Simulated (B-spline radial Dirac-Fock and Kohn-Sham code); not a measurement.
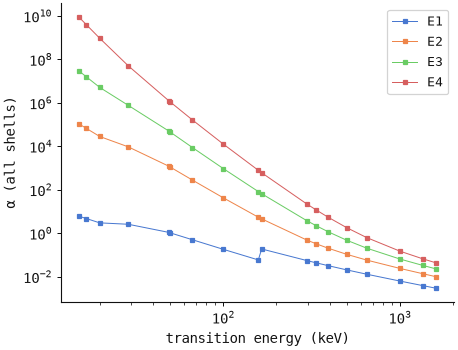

**Figure.** Total internal conversion coefficients against transition energy, at the marked points and joined by straight lines (also across edges). The total sums all shells and leaves out internal pair formation. The figure is for dubnium (Z = 105). Computed with a B-spline radial atomic code: a Dirac–Hartree–Slater potential of the neutral atom, no hole, surface-current nucleus.

What can be read from it?

E1 goes from 6.11 at 15.2 keV to 0.00290 at 1610 keV; E2 goes from 109000 at 15.2 keV to 0.00980 at 1610 keV; E3 goes from 3.00 × 10⁷ at 15.2 keV to 0.0225 at 1610 keV; E4 goes from 9.04 × 10⁹ at 15.2 keV to 0.0425 at 1610 keV.
